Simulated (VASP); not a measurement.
# Electron bands of 1T-CaI₂ bilayer, by element

1T-CaI₂ bilayer; a = 4.471 Å in the plane. Computed with r²SCAN in VASP (a plane-wave cutoff of 350 eV and 9 × 9 × 1 k-points). The size of the dots shows how much of each state lies on each element, as shares of the weight projected on atoms.

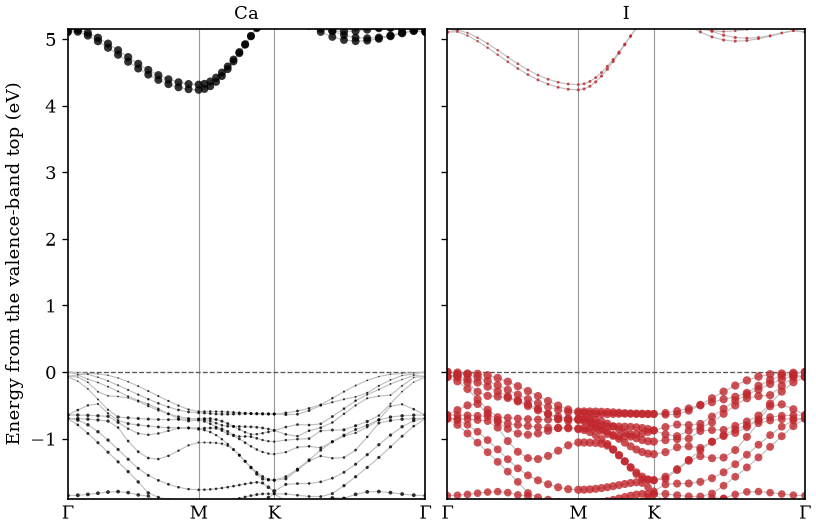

At the valence-band top, at Γ, 98 % of the weight lies on I and 2 % on Ca. At the conduction-band bottom, at M, 87 % of the weight lies on Ca and 13 % on I. On the lines shown, the highest filled state is at Γ, the lowest empty one at M. The gap between them is 4.24 eV and indirect; the smallest vertical gap is 4.75 eV, between M and Γ (about 31 % of the way from M). Spin–orbit coupling is left out.

Run time: 2.4 min on 4 MPI ranks of Intel Xeon 6975P-C (Granite Rapids), shared host (VASP, SCF and bands, r2SCAN+rVV10, CaI2, 6 atoms, k-mesh 9×9×1, cutoff 350 eV).
